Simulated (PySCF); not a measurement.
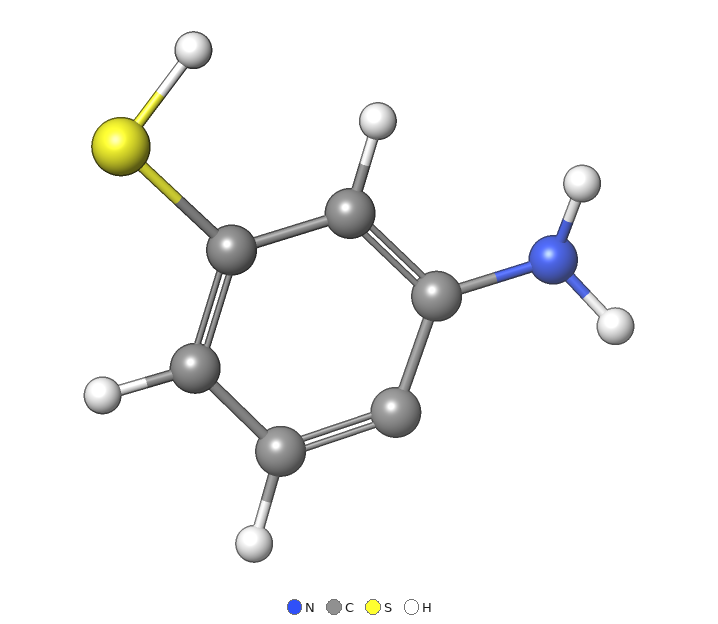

The species is neutral and a spin doublet. The geometry was computed by an optimisation with GFN2-xTB. No frequency run is at hand to confirm it as a minimum. Properties computed with UKS B3LYP, pcH-1 on C H N S, non-relativistic (PySCF 2.14.0).

Q: Give the isotropic g value at this level.

A: 2.00228.

Q: Estimate the ⟨S²⟩ of the determinant.

A: 0.757.

Time and hardware: the PySCF run behind this (14 atoms in its input) took 71 s (wall time) on one thread of Arm Neoverse V2, with a peak memory of 1 GiB. The host was shared with other jobs.
